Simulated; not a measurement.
# CH6BNOSi (SMILES BOC=N[SiH3]): what the fields show

Input file:

```
crystal:
  periodic: [false, false, false]
  atoms:
    - {symbol: B, position_ang: [-2.020113, 0.679086, 0.949728]}
    - {symbol: O, position_ang: [-0.779476, 0.374860, 0.488770]}
    - {symbol: C, position_ang: [-0.596836, -0.541869, -0.523594]}
    - {symbol: N, position_ang: [0.515458, -0.857115, -0.975857]}
    - {symbol: Si, position_ang: [2.051084, -0.221915, -0.437539]}
    - {symbol: H, position_ang: [-2.977920, 0.142295, 0.468719]}
    - {symbol: H, position_ang: [-2.083123, 1.483120, 1.826971]}
    - {symbol: H, position_ang: [-1.542410, -0.959954, -0.883833]}
    - {symbol: H, position_ang: [2.271279, -0.521060, 1.001853]}
    - {symbol: H, position_ang: [3.109330, -0.881012, -1.237727]}
    - {symbol: H, position_ang: [2.118127, 1.246764, -0.656993]}
basis:
  gaussian: {orbitals: def2-TZVPP}
hamiltonian: {xc: pbe0, dispersion: d4}
output: {orbitals: {seedname: orbitals}}
```

Launched as:

```sh
dft run in.yaml --threads 4 --pin off --events-out ev --progress --plain --max-ram 10444MiB
```

Geometry: PBE0-D4/def2-TZVP.

These are results of RKS PBE0-D4/def2-TZVPP, not measurements.

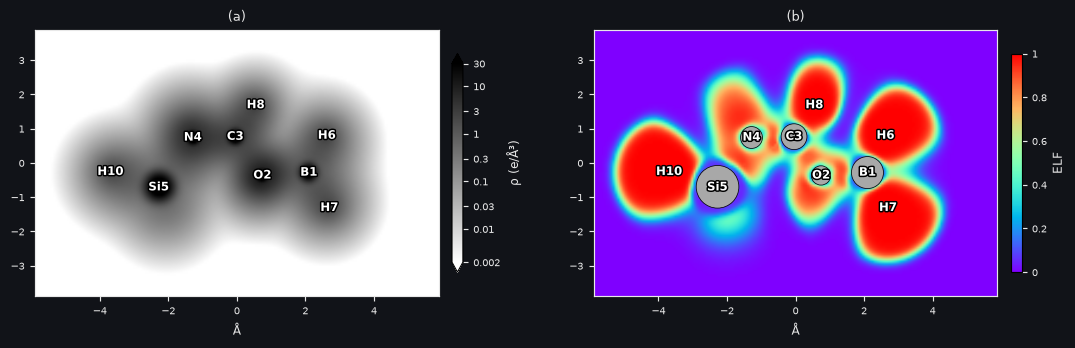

Figure 1. (a) total electron density; (b) electron localisation function on the plane of atoms O2, C3 and H8. Grey discs cover the atomic cores in the ELF map.

Question: Describe what can be read from this map.

Answer: The plane passes through B, O, C, N, Si and H nuclei.
C–N (1.24 Å): ρ at the midpoint is about 3 e/Å³; the ELF peaks at about 0.90 between the atoms (a short, multiple covalent bond).
B–O (1.36 Å): ρ at the midpoint is about 2.1 e/Å³; the ELF peaks at about 0.90 between the atoms (a short, strongly polar bond).
C–O (1.38 Å): ρ at the midpoint is about 2.2 e/Å³, with its minimum of 1.9 e/Å³ about 0.5 Å from C; the ELF peaks at about 0.85 between the atoms (a polar covalent bond).
Si–N (1.75 Å): ρ is about 1.1 e/Å³ halfway; the ELF peaks at about 0.90 between the atoms; a polar covalent bond.
C–H (1.09 Å): ρ is about 2.1 e/Å³ halfway; the ELF climbs to about 1 towards the hydrogen, as it does in any bond to H; a covalent bond by its length.
The ELF also peaks beside N4, away from the bonds: lone-pair regions.

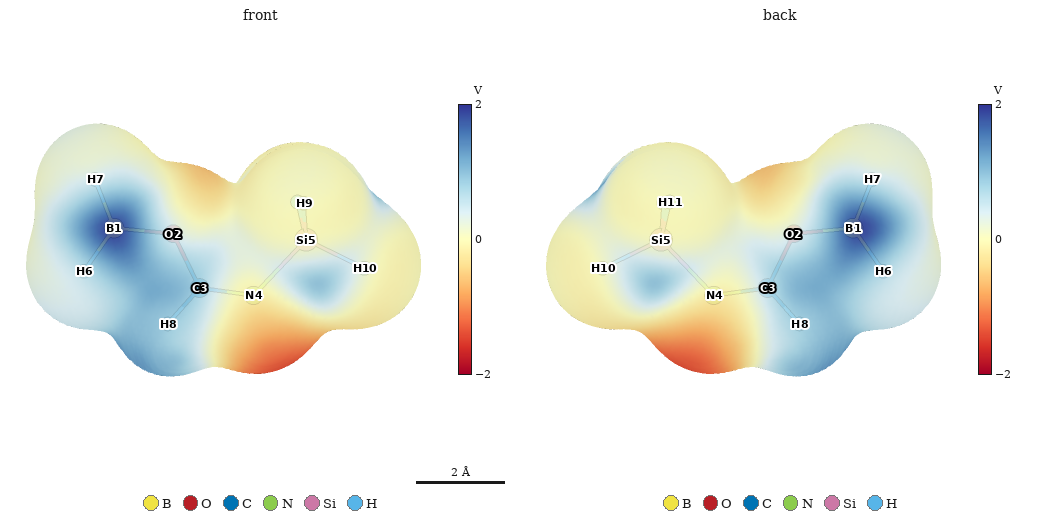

Figure 2. The molecular electrostatic potential painted on the density surface at 0.002 e/bohr³, seen from the front and from behind; the colour scale runs from red (negative) to blue (positive).

Question: Describe the electrostatic potential map.

Answer: The most negative region (about −1.4 V) lies over N4, the most positive (about +1.8 V) over B1. N4 is a likely acceptor of a hydrogen bond.

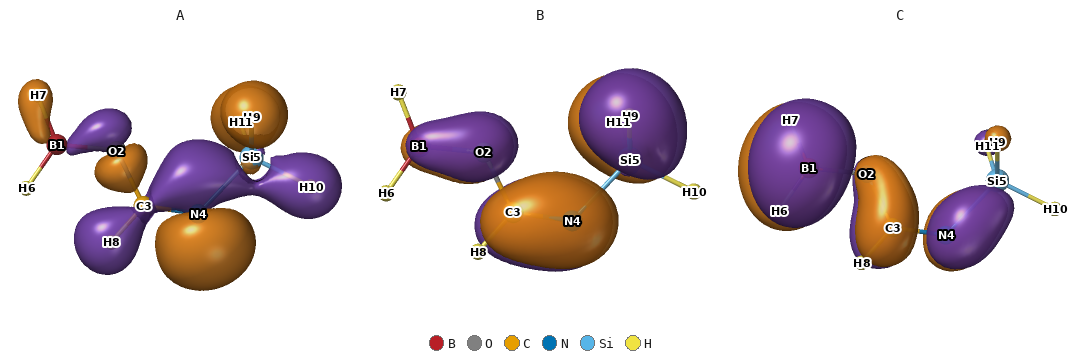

Figure 3. Three frontier orbitals at ±0.08 Å⁻³ᐟ² (orange and purple are the two phases), in no order.

Question: Order the three orbitals by energy and name them.

Answer: B is the HOMO−1 (−8.84 eV). Its weight (Hirshfeld) is mainly on N4 (about 30 %), Si5 (about 15 %), C3 (about 15 %), H9 (about 10 %), H11 (about 10 %) and O2 (about 10 %). A is the HOMO (−7.85 eV). Its weight (Hirshfeld) is mainly on N4 (about 55 %), Si5 (about 15 %), C3 (about 10 %) and O2 (about 5 %). C is the LUMO (−1.39 eV). It lies mainly on B1 (about 50 %), C3 (about 15 %), N4 (about 10 %), O2 (about 5 %) and H7 (about 5 %).

Question: What is the HOMO–LUMO gap?

Answer: 6.46 eV between the orbital energies.

The PBE0-D4/def2-TZVPP single point behind this (11 atoms in its input) took 2.1 s of wall time on 4 threads of Arm Neoverse V2. The host was shared with other jobs. The program was a development build.
